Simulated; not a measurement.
# C2H8BFSi: what the fields show

Input file:

```
crystal:
  periodic: [false, false, false]
  atoms:
    - {symbol: C, position_ang: [-1.182471, -0.326728, 1.129859]}
    - {symbol: B, position_ang: [-0.026578, -0.163956, 0.098051]}
    - {symbol: C, position_ang: [0.936227, -1.349248, -0.228174]}
    - {symbol: Si, position_ang: [0.261334, 1.586374, -0.869874]}
    - {symbol: F, position_ang: [-0.692539, 2.761967, -0.314992]}
    - {symbol: H, position_ang: [-2.075445, -0.543912, 0.519797]}
    - {symbol: H, position_ang: [-1.063672, -1.170332, 1.815383]}
    - {symbol: H, position_ang: [-1.432489, 0.578549, 1.687531]}
    - {symbol: H, position_ang: [0.482305, -2.334035, -0.083205]}
    - {symbol: H, position_ang: [1.433591, -1.315396, -1.200269]}
    - {symbol: H, position_ang: [1.736902, -1.273757, 0.525981]}
    - {symbol: H, position_ang: [1.666759, 2.068719, -0.737214]}
    - {symbol: H, position_ang: [-0.023424, 1.446954, -2.328075]}
basis:
  gaussian: {orbitals: def2-TZVPP}
hamiltonian: {xc: pbe0, dispersion: d4}
output: {orbitals: {seedname: orbitals}}
```

Run with:

```sh
dft run in.yaml --threads 4 --pin off --events-out ev --progress --plain --max-ram 10444MiB
```

Geometry: PBE0-D4/def2-TZVP.

These are results of an electronic-structure code, RKS PBE0-D4/def2-TZVPP, not measurements.

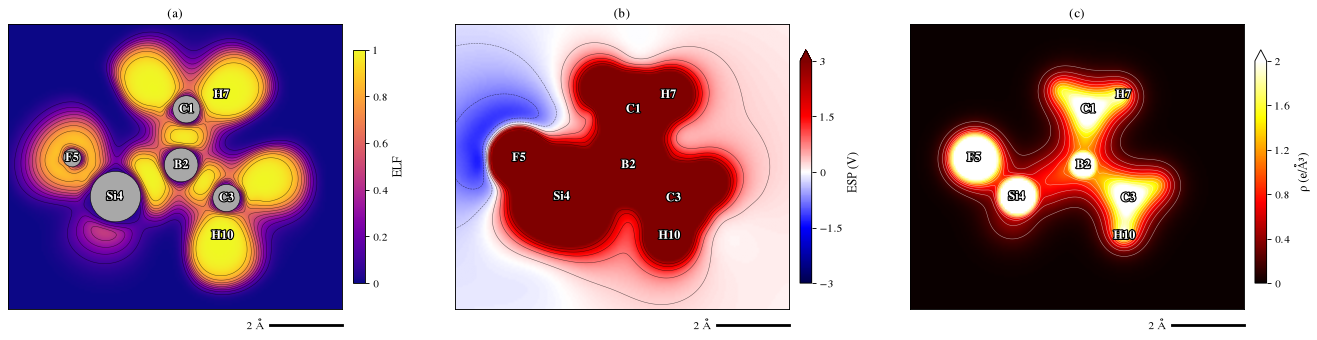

Figure 1. (a) electron localisation function; (b) electrostatic potential; (c) electron density on the plane of atoms B2, Si4 and F5. Grey discs cover the atomic cores in the ELF map.

Q: Read the bonding off the picture.

A: The section cuts through C, B, Si, F and H sites. C–B (1.56 Å): ρ is about 1.4 e/Å³ halfway; the ELF peaks at about 0.95 between the atoms: a covalent bond. Si–F (1.61 Å): ρ at the midpoint is about 1.1 e/Å³; the ELF peaks at about 0.85 in the valence shell of F, 0.6 Å from its nucleus, and is about 0.50 at the midpoint. Si–B (2.02 Å): the density is about 0.83 e/Å³ at the midpoint; the ELF peaks at about 1 between the atoms (localised, covalent bonding). C–H (1.09 Å): ρ is about 2 e/Å³ halfway; the ELF climbs to about 1 towards the hydrogen, as it does in any bond to H: an ordinary covalent bond to hydrogen. The ELF also peaks beside F5, away from the bonds: lone-pair regions. In this plane, outside the dense part of the molecule, the potential is most negative (−1.3 V) near F5.

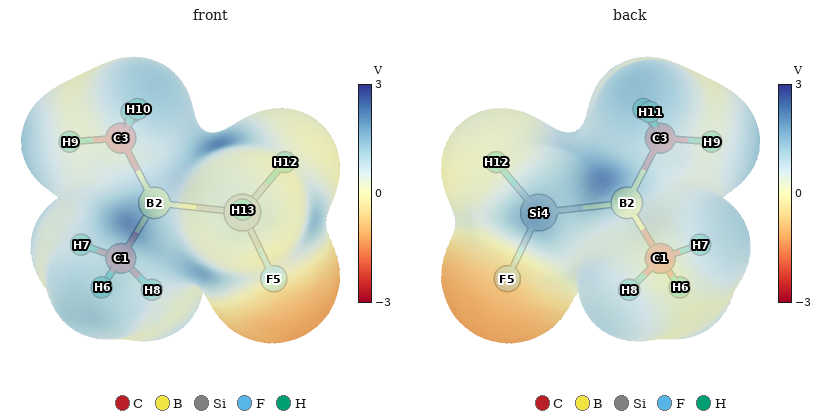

Figure 2. The electrostatic potential painted on the density surface at 0.004 e/bohr³, seen from the front and from behind; the colour scale runs from red (negative) to blue (positive).

Q: Where is the surface potential most negative and most positive?

A: The most negative region (about −1.2 V) lies over F5, the most positive (about +2.3 V) over B2 and Si4.

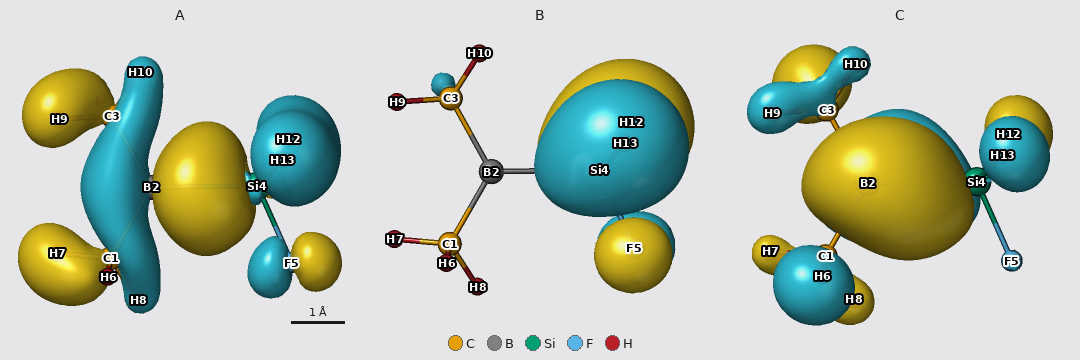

Figure 3. Three frontier orbitals at ±0.08 Å⁻³ᐟ² (yellow and cyan are the two phases), in no order.

Q: Which picture is the HOMO−1, the HOMO and the LUMO?

A: B is the HOMO−1 (−9.28 eV). Its weight (Hirshfeld) is mainly on Si4 (about 35 %), H13 (about 25 %), H12 (about 25 %) and F5 (about 15 %). A is the HOMO (−7.66 eV). By Hirshfeld shares it lies mainly on Si4 (about 30 %), B2 (about 25 %), C1 (about 10 %) and C3 (about 10 %). C is the LUMO (−1.50 eV). Its weight (Hirshfeld) is mainly on B2 (about 45 %), Si4 (about 20 %), C1 (about 10 %) and C3 (about 10 %).

Q: What is the HOMO–LUMO gap?

A: 6.16 eV between the orbital energies.

Run time: the PBE0-D4/def2-TZVPP single point behind this (13 atoms in its input) took 2.5 s of wall time on 4 threads of Intel Xeon Platinum 8488C. The host was shared with other jobs. The program was a development build.
